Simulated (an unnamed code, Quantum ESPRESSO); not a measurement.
# MgO, rock salt type, strained in the (001) plane: the gap on the mesh at a withheld member of a series

How the rows were computed: Quantum ESPRESSO 7.5, PBE, GBRV ultrasoft. The cubic cell is relaxed first; each member is held at its strain in the plane while the axis along [001] relaxes. pwcond (ikind = 0) gives the complex bands along [001] at three points across. Fixed occupations. The series steps biaxial strain in the plane.

| biaxial strain in the plane | gap on the mesh (eV) |
| --- | --- |
| -4 % | 4.884 |
| -3 % | 4.790 |
| -2 % | 4.691 |
| -1 % | 4.591 |
| 0 % | 4.490 |
| 1 % | 4.351 |
| 2 % | 4.211 |
| 3 % | 4.070 |

One more run was made and is withheld. What is the gap on the mesh at 4 %?

**Fit.** The rows at 2 % and 3 % give a slope of (4.070 − (4.211))/(3 − (2)) = −0.141, so a straight line gives 3.929 eV. A parabola through these and the row at 1 % gives 3.928 eV.

**The withheld run.** 3.931 eV. The line misses by −0.002 and the parabola by −0.003 eV. Both misses are under 5 % of the step from the nearer row.

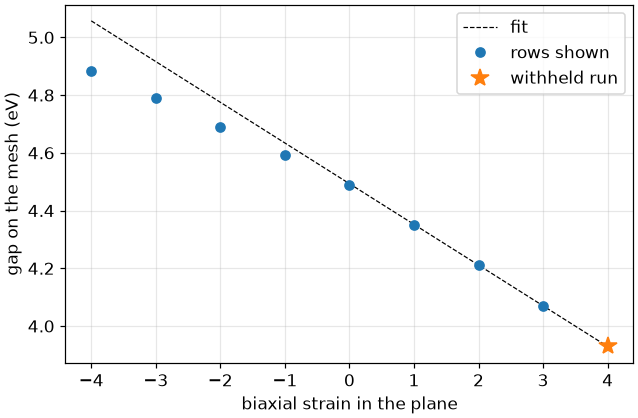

The rows shown, the fit and the withheld run.

Caveats: Atoms keep their symmetric sites, so polar or tilted distortions are left out; semilocal gaps and decay constants are too small; no spin-orbit coupling; three points across.

Measured cost of this study's runs, whether or not they are used above (PBE, MgO, 4 atoms), all on 4 MPI ranks of AMD EPYC 9R14 (Zen 4), shared host:

| program | run | k-mesh | cutoff | runs | wall time |
| --- | --- | --- | --- | --- | --- |
| Quantum ESPRESSO's pw.x | cell relaxation | 8×8×6 | 50 Ry | 9 | 8.6 to 21 s each |
| Quantum ESPRESSO's pw.x | SCF | 8×8×6 | 40 Ry | 9 | 4.2 to 4.5 s each |
| Quantum ESPRESSO's pwcond.x | complex bands | – | – | 9 | 18 to 21 s each |

Each time is that of one step. Some steps read the files of earlier runs, which need not all be listed here.
